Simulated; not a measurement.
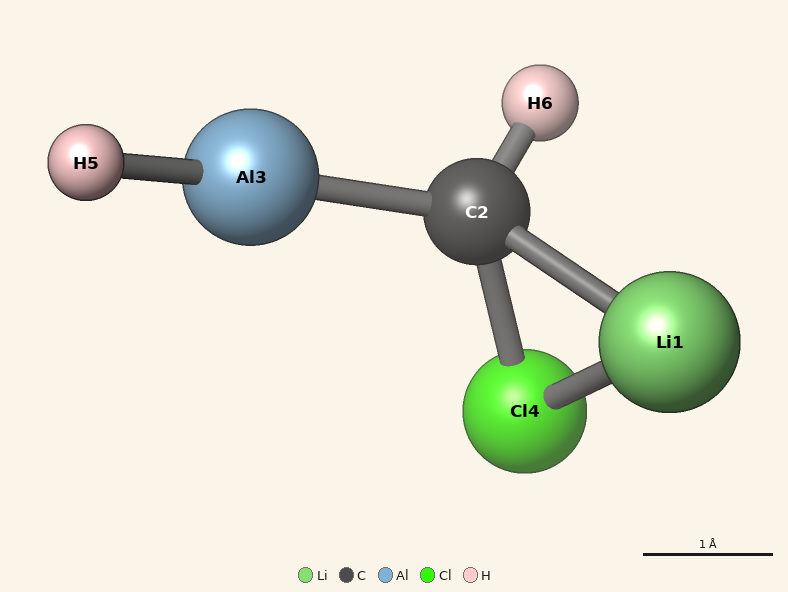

Orthographic view. Atoms fade into the background with distance from the viewer. Charge +1, singlet. Computed geometry: PBE-D4/def2-SVP optimisation. No frequency run is at hand to confirm it as a minimum.

Write a Z-matrix (Å, degrees) in the order of the atom numbers, with these reference atoms: 2 to 1; 3 to 2, 1; 4 to 2, 3, 1; 5 to 3, 2, 4; 6 to 2, 4, 1.

```
Li 
C    1   2.091
Al   2   1.865   1   126.4
Cl   2   1.831   3   117.5   1    86.9
H    3   1.579   2   161.8   4   105.0
H    2   1.111   4   108.8   1   102.0
```

The calculation behind this (6 atoms in its input) took 25 s of wall time on 2 threads of Intel Xeon 6975P-C. The host was shared with other jobs. The program was a development build.
